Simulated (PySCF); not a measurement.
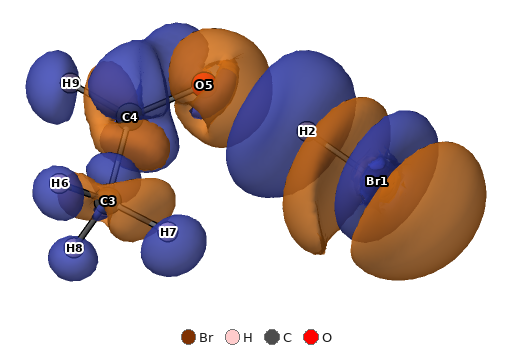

C$_{2}$H$_{5}$BrO, SMILES `Br.CC=O`. Density of the complex less the densities of the two fragments at the same geometry, ±0.004 e/Å³ (orange: gain, blue: loss). Fragment A: HBr (atoms 1–2); fragment B: H4C2O.

Level of theory: HF/def2-SVPD (PySCF), at a geometry from GFN2-xTB. GFN2-xTB bond lengths at metals and heavier atoms can be off by up to 0.1 Å and shapes distorted, which carries into these values.

Geometry (Å), atoms numbered from 1:

```
Br1      1.4740   -0.0667    0.0002
H2       0.2231    0.6037   -0.0003
C3      -2.4095   -1.0709   -0.0048
C4      -2.4491    0.4147    0.0004
O5      -1.4905    1.1442   -0.0006
H6      -2.9351   -1.4420    0.8915
H7      -1.3905   -1.4490   -0.0123
H8      -2.9462   -1.4368   -0.8613
H9      -3.4673    0.8421    0.0058
```

**How is the density rearranged on binding?**

Hirshfeld charges show 0.039 e passing from B to A. By Hirshfeld charges, electrons gather most on Br1 (−0.080 e) and leave H2 most (+0.041 e); 0.17 e is displaced in all, which induces a dipole of 1.37 D.

**What is the interaction energy, and which contacts carry it?**

The counterpoise-corrected interaction energy of the frozen fragments is −1.9 kcal/mol without dispersion correction and −5.7 kcal/mol with D3(BJ). The pair geometry is semi-empirical, not a minimum at this level. Contacts: H2···O5, hydrogen bond, 1.80 Å, ρ = 0.034 a.u.; Br1···H7, 3.18 Å, ρ = 0.005 a.u. The pose is a local one from a semi-empirical search, not shown to be the most stable.

Run time: 6.2 s on 1 thread of Arm Neoverse V2, with other jobs on the host, peak memory 0.29 GiB.
